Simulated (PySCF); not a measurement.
The calculation's input:

```
{"job": {"kind": "sp", "xc": "PBE0", "basis": "ma-def2-TZVP", "d3": "d3bj", "grid": 2}, "charge": -1, "multiplicity": 1}
F     -0.226335     1.238006    -0.176042
C      0.027937     0.003384     0.472102
F     -0.947685    -0.811210    -0.156182
F      1.187048    -0.411133    -0.231274
```

Launched as:

```sh
OMP_NUM_THREADS=1 python redox_run.py task.json out
```

Geometry: PBE0-D3(BJ)/ma-def2-SVP.

Theory: DFT single point, gas phase, functional PBE0 in PySCF.

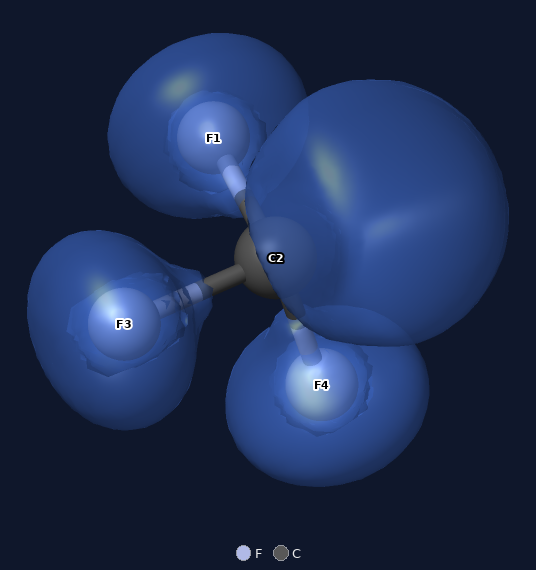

CF3 (SMILES F[C-](F)F) (charge −1). Isosurface of the ELF at 0.75 (blue), seen at an oblique angle. Core shells and regions of very low density are left out.

Q: Describe the localisation domains.

A: The ELF exceeds this value in three regions on F in which the atom's valence shell and bonds are merged and one lobe on C, pointing away from the bonds (lone pairs). Along the contacts the grid gives the following. C–F (1.42 Å): the ELF peaks at about 0.80 between the atoms, as expected for a polar covalent bond.

Time and hardware: the PySCF run behind this (4 atoms in its input) needed 2.8 s of wall time on one thread of AMD EPYC 7B13, with a peak memory of 0.55 GiB. The host was shared with other jobs.
